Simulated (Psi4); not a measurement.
# Single-point calculation of SiN₂H₆O (charge −1)

- system: SiN₂H₆O, charge −1, multiplicity 2
- method: PBE/def2-SVPD, UKS (Psi4 1.11)

The geometry was optimised with PBE/def2-SVPD.

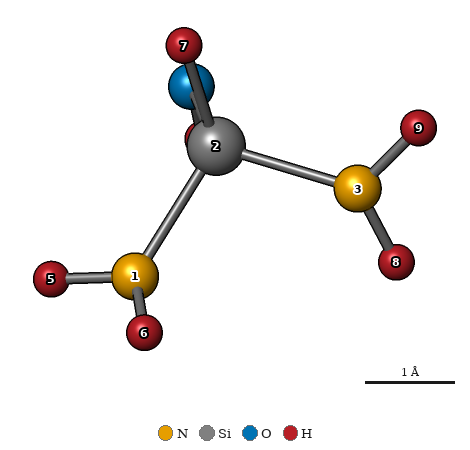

*The structure as given in the input (ball-and-stick view, seen at a tilt; atoms are numbered from 1 in the order of the input).*

**The input (calc.inp)**
```
memory 1600 mb

molecule {
  -1 2
  N     -0.791387     1.231569    -0.133957
  Si     0.497250     0.083200     0.094639
  N     -0.269298    -1.267874     0.867561
  O      1.235122    -0.111221    -1.418792
  H     -0.646534     2.059838    -0.709976
  H     -1.448434     1.417249     0.623438
  H      1.672177     0.441755     0.950288
  H     -1.163800    -1.633968     0.542663
  H      0.278394    -1.979283     1.349341
  H      0.636428    -0.304889    -2.159158
  units angstrom
  symmetry c1
}

set basis def2-SVPD
set reference uks

energy("pbe")
```

Command:
```bash
psi4 calc.inp calc.out -n 1
```

**Log**
```
Psi4 1.11 release

   => Loading Basis Set <=

    Name: DEF2-SVPD
    Role: ORBITAL
    Keyword: BASIS

         ---------------------------------------------------------
                                   SCF
                              UKS Reference
                        1 Threads,   1525 MiB Core
         ---------------------------------------------------------

  ==> Geometry <==

    Molecular point group: c1
    Full point group: C1

    Geometry (in Angstrom), charge = -1, multiplicity = 2:

       Center              X                  Y                   Z               Mass
    ------------   -----------------  -----------------  -----------------  -----------------
         N           -1.023842438469     1.231043068412    -0.016407750447    14.003074004430
         SI           0.264794561531     0.082674068412     0.212188249553    27.976926534650
         N           -0.501753438469    -1.268399931588     0.985110249553    14.003074004430
         O            1.002666561531    -0.111746931588    -1.301242750447    15.994914619570
         H           -0.878989438469     2.059312068412    -0.592426750447     1.007825032230
         H           -1.680889438469     1.416723068412     0.740987249553     1.007825032230
         H            1.439721561531     0.441229068412     1.067837249553     1.007825032230
         H           -1.396255438469    -1.634493931588     0.660212249553     1.007825032230
         H            0.045938561531    -1.979808931588     1.466890249553     1.007825032230
         H            0.403972561531    -0.305414931588    -2.041608750447     1.007825032230

  Running in c1 symmetry.

  Rotational constants: A =      0.22501  B =      0.19045  C =      0.11948 [cm^-1]
  Rotational constants: A =   6745.53610  B =   5709.58189  C =   3581.88296 [MHz]
  Nuclear repulsion =  183.132909548072888

  Charge       = -1
  Multiplicity = 2
  Electrons    = 43
  Nalpha       = 22
  Nbeta        = 21

  ==> Algorithm <==

  SCF Algorithm Type is DF.
  DIIS enabled.
  MOM disabled.
  Fractional occupation disabled.
  Guess Type is SAD.
  Energy threshold   = 1.00e-06
  Density threshold  = 1.00e-06
  Integral threshold = 1.00e-12

  ==> Primary Basis <==

  Basis Set: DEF2-SVPD
    Blend: DEF2-SVPD
    Number of shells: 59
    Number of basis functions: 135
    Number of Cartesian functions: 143
    Spherical Harmonics?: true
    Max angular momentum: 2

  ==> DFT Potential <==

   => LibXC <=

    Version 7.1.2

   => Composite Functional: PBE <=

    PBE GGA Exchange-Correlation Functional

    Deriv               =              1
    GGA                 =           TRUE
    Meta                =          FALSE

    Exchange Hybrid     =          FALSE
    MP2 Hybrid          =          FALSE

   => Exchange Functionals <=

    1.0000     XC_GGA_X_PBE

   => Correlation Functionals <=

    1.0000     XC_GGA_C_PBE

   => LibXC Density Thresholds  <==

    XC_GGA_C_PBE:  1.00E-12
    XC_GGA_X_PBE:  1.00E-15

   => Molecular Quadrature <=

    Radial Scheme          =       TREUTLER
    Pruning Scheme         =           NONE
    Nuclear Scheme         =       TREUTLER

    Blocking Scheme        =         OCTREE
    BS radius alpha        =              1
    Pruning alpha          =              1
    Radial Points          =             75
    Spherical Points       =            302
    Total Points           =         216799
    Total Blocks           =           1673
    Max Points             =            256
    Max Functions          =            134
    Weights Tolerance      =       1.00E-15

   => Loading Basis Set <=

    Name: (DEF2-SVPD AUX)
    Role: JKFIT
    Keyword: DF_BASIS_SCF

  ==> Integral Setup <==

  DFHelper Memory: AOs need 0.069 GiB; user supplied 0.395 GiB.
  SCF_SUBTYPE=INCORE selected. In-core MEM_DF algorithm will be used.
  Using in-core AOs.

  ==> MemDFJK: Density-Fitted J/K Matrices <==

    J tasked:                   Yes
    K tasked:                    No
    wK tasked:                   No
    Memory [MiB]:               404
    Algorithm:                 Core
    Schwarz Cutoff:           1E-12
    Mask sparsity (%):       0.2743
    Fitting Condition:        1E-10

   => Auxiliary Basis Set <=

  Basis Set: (DEF2-SVPD AUX)
    Blend: DEF2-UNIVERSAL-JKFIT
    Number of shells: 149
    Number of basis functions: 467
    Number of Cartesian functions: 554
    Spherical Harmonics?: true
    Max angular momentum: 4

  Cached 100.0% of DFT collocation blocks in 0.723 [GiB].

  Minimum eigenvalue in the overlap matrix is 2.1490113017E-04.
  Reciprocal condition number of the overlap matrix is 2.4090720399E-05.
    Using symmetric orthogonalization.

  ==> Pre-Iterations <==

  SCF Guess: Superposition of Atomic Densities via on-the-fly atomic UHF (no occupation information).

   -------------------------
    Irrep   Nso     Nmo
   -------------------------
     A        135     135
   -------------------------
    Total     135     135
   -------------------------

  ==> Iterations <==

                           Total Energy        Delta E     RMS |[F,P]|

   @DF-UKS iter SAD:  -476.78365114784486   -4.76784e+02   0.00000e+00
   @DF-UKS iter   1:  -476.32882811559824    4.54823e-01   1.05961e-02 ADIIS/DIIS
   @DF-UKS iter   2:  -469.35199051810196    6.97684e+00   2.54488e-02 ADIIS/DIIS
   @DF-UKS iter   3:  -477.14810910901519   -7.79612e+00   4.18957e-03 ADIIS/DIIS
   @DF-UKS iter   4:  -477.05989957061314    8.82095e-02   5.44546e-03 ADIIS/DIIS
   @DF-UKS iter   5:  -477.30775875760548   -2.47859e-01   6.89332e-04 ADIIS/DIIS
   @DF-UKS iter   6:  -477.31419626264807   -6.43751e-03   3.74617e-04 ADIIS/DIIS
   @DF-UKS iter   7:  -477.31528402525998   -1.08776e-03   1.48293e-04 ADIIS/DIIS
   @DF-UKS iter   8:  -477.31546499621385   -1.80971e-04   6.86060e-05 DIIS
   @DF-UKS iter   9:  -477.31550962686219   -4.46306e-05   2.06333e-05 DIIS
   @DF-UKS iter  10:  -477.31551570325996   -6.07640e-06   5.33017e-06 DIIS
   @DF-UKS iter  11:  -477.31551621304959   -5.09790e-07   2.31903e-06 DIIS
   @DF-UKS iter  12:  -477.31551629160271   -7.85531e-08   7.95795e-07 DIIS
  Energy and wave function converged.

  ==> Post-Iterations <==

   Electrons on quadrature grid:
      Nalpha   =   22.0000135257 ; deviation = 1.353e-05
      Nbeta    =   20.9999965271 ; deviation = -3.473e-06
      Ntotal   =   43.0000100529 ; deviation = 1.005e-05

   @Spin Contamination Metric:   4.009919662E-04
   @S^2 Expected:                7.500000000E-01
   @S^2 Observed:                7.504009920E-01
   @S   Expected:                5.000000000E-01
   @S   Observed:                5.000000000E-01

    Orbital Energies [Eh]
    ---------------------

    Alpha Occupied:

       1A    -65.287272     2A    -18.588096     3A    -13.821188
       4A    -13.814161     5A     -4.924220     6A     -3.340302
       7A     -3.339522     8A     -3.338369     9A     -0.720980
      10A     -0.607626    11A     -0.586114    12A     -0.336988
      13A     -0.290571    14A     -0.276763    15A     -0.260979
      16A     -0.208049    17A     -0.167244    18A     -0.140006
      19A     -0.109888    20A     -0.070163    21A     -0.063017
      22A      0.107022

    Alpha Virtual:

      23A      0.139108    24A      0.144184    25A      0.169701
      26A      0.188540    27A      0.197427    28A      0.203630
      29A      0.213724    30A      0.219388    31A      0.236523
      32A      0.254134    33A      0.270605    34A      0.276638
      35A      0.285528    36A      0.293643    37A      0.304458
      38A      0.308226    39A      0.326297    40A      0.337444
      41A      0.351258    42A      0.365905    43A      0.376173
      44A      0.382456    45A      0.390117    46A      0.413797
      47A      0.419909    48A      0.441893    49A      0.448605
      50A      0.470507    51A      0.472582    52A      0.474154
      53A      0.485740    54A      0.491330    55A      0.503871
      56A      0.520517    57A      0.525660    58A      0.536975
      59A      0.546885    60A      0.567987    61A      0.579369
      62A      0.605364    63A      0.621627    64A      0.629732
      65A      0.648017    66A      0.665951    67A      0.669369
      68A      0.693663    69A      0.712117    70A      0.722883
      71A      0.741707    72A      0.758273    73A      0.784040
      74A      0.796087    75A      0.800694    76A      0.822023
      77A      0.891174    78A      0.925054    79A      0.958944
      80A      0.971508    81A      1.016434    82A      1.044392
      83A      1.055092    84A      1.062723    85A      1.081293
      86A      1.118747    87A      1.157882    88A      1.173012
      89A      1.203169    90A      1.217623    91A      1.248459
      92A      1.310915    93A      1.400974    94A      1.455863
      95A      1.488571    96A      1.536160    97A      1.639949
      98A      1.650274    99A      1.728748   100A      1.752035
     101A      1.773318   102A      1.850532   103A      1.861018
     104A      1.896345   105A      1.907102   106A      1.920287
     107A      1.926700   108A      1.956284   109A      1.981803
     110A      2.001405   111A      2.079679   112A      2.104092
     113A      2.172049   114A      2.204707   115A      2.283438
     116A      2.289173   117A      2.308225   118A      2.398836
     119A      2.407547   120A      2.425931   121A      2.695034
     122A      2.715467   123A      2.741392   124A      2.764904
     125A      2.880970   126A      2.940763   127A      2.978307
     128A      3.034461   129A      3.111920   130A      3.233152
     131A      3.293805   132A      3.312050   133A      3.535103
     134A      3.565313   135A      3.933207

    Beta Occupied:

       1A    -65.287227     2A    -18.587231     3A    -13.820444
       4A    -13.813072     5A     -4.924160     6A     -3.340261
       7A     -3.339492     8A     -3.338225     9A     -0.718921
      10A     -0.606196    11A     -0.584461    12A     -0.335088
      13A     -0.288427    14A     -0.274545    15A     -0.258720
      16A     -0.206515    17A     -0.165460    18A     -0.138293
      19A     -0.108359    20A     -0.068437    21A     -0.061063

    Beta Virtual:

      22A      0.122662    23A      0.150498    24A      0.158520
      25A      0.176208    26A      0.201508    27A      0.206619
      28A      0.212027    29A      0.222380    30A      0.231894
      31A      0.247436    32A      0.264460    33A      0.279636
      34A      0.284424    35A      0.294490    36A      0.302095
      37A      0.312822    38A      0.315897    39A      0.333886
      40A      0.346590    41A      0.358792    42A      0.375451
      43A      0.386386    44A      0.390116    45A      0.398938
      46A      0.422885    47A      0.431034    48A      0.451299
      49A      0.459509    50A      0.479657    51A      0.484691
      52A      0.487064    53A      0.498298    54A      0.503225
      55A      0.515582    56A      0.531446    57A      0.537468
      58A      0.544926    59A      0.556181    60A      0.577842
      61A      0.587710    62A      0.612065    63A      0.630328
      64A      0.638161    65A      0.655284    66A      0.673382
      67A      0.676942    68A      0.699735    69A      0.719061
      70A      0.729558    71A      0.748259    72A      0.763491
      73A      0.792296    74A      0.801837    75A      0.807790
      76A      0.828658    77A      0.896168    78A      0.930531
      79A      0.963798    80A      0.976392    81A      1.020291
      82A      1.049280    83A      1.058900    84A      1.067683
      85A      1.086399    86A      1.123976    87A      1.163096
      88A      1.177784    89A      1.207555    90A      1.221619
      91A      1.253151    92A      1.315879    93A      1.404384
      94A      1.458346    95A      1.492154    96A      1.538502
      97A      1.643758    98A      1.653712    99A      1.732248
     100A      1.755850   101A      1.776907   102A      1.854565
     103A      1.864088   104A      1.899852   105A      1.910860
     106A      1.924302   107A      1.931885   108A      1.960218
     109A      1.985551   110A      2.005013   111A      2.083851
     112A      2.107898   113A      2.176598   114A      2.209241
     115A      2.287585   116A      2.294204   117A      2.311523
     118A      2.404921   119A      2.414873   120A      2.430238
     121A      2.697389   122A      2.717476   123A      2.743902
     124A      2.767492   125A      2.884112   126A      2.943449
     127A      2.979894   128A      3.036472   129A      3.114797
     130A      3.235327   131A      3.296947   132A      3.315337
     133A      3.538270   134A      3.568972   135A      3.937852

    Final Occupation by Irrep:
              A
    DOCC [    21 ]
    SOCC [     1 ]
    NA   [    22 ]
    NB   [    21 ]

  @DF-UKS Final Energy:  -477.31551629160271

   => Energetics <=

    Nuclear Repulsion Energy =            183.1329095480728881
    One-Electron Energy =               -1028.1997961867073172
    Two-Electron Energy =                 413.0775182422376020
    DFT Exchange-Correlation Energy =     -45.3261478952059065
    Empirical Dispersion Energy =           0.0000000000000000
    VV10 Nonlocal Energy =                  0.0000000000000000
    Total Energy =                       -477.3155162916027052

  UHF NO Occupations:
  HONO-2 :   20  A 1.9999674
  HONO-1 :   21  A 1.9999305
  HONO-0 :   22  A 1.0000000
  LUNO+0 :   23  A 0.0000695
  LUNO+1 :   24  A 0.0000326
  LUNO+2 :   25  A 0.0000270
  LUNO+3 :   26  A 0.0000181

Computation Completed

Properties will be evaluated at   0.000000,   0.000000,   0.000000 [a0]

Properties computed using the SCF density matrix

 Multipole Moments:

 ------------------------------------------------------------------------------------
     Multipole            Electronic (a.u.)      Nuclear  (a.u.)        Total (a.u.)
 ------------------------------------------------------------------------------------

 L = 1.  Multiply by 2.5417464519 to convert [e a0] to [Debye]
 Dipole X            :          1.6490625           -1.9222604           -0.2731979
 Dipole Y            :         -0.1956765           -0.0009262           -0.1966027
 Dipole Z            :         -0.4392744            1.2160435            0.7767690
 Magnitude           :                                                    0.8465577

 ------------------------------------------------------------------------------------

	total time  =         26 seconds =       0.43 minutes

    Psi4 run time: 0:00:25.40
```

**Summary**

```csv
quantity,value
outcome,converged
total energy,−477.315516 hartree
basis functions,135
⟨S²⟩,0.750
hardware,"1 thread of Intel Xeon @ 2.50GHz (Skylake/Cascade Lake), 96 GiB of memory available, shared host"
wall time,28 s
peak memory,1 GiB
```

**Notes**

Further notes kept with the run: unbound anion.
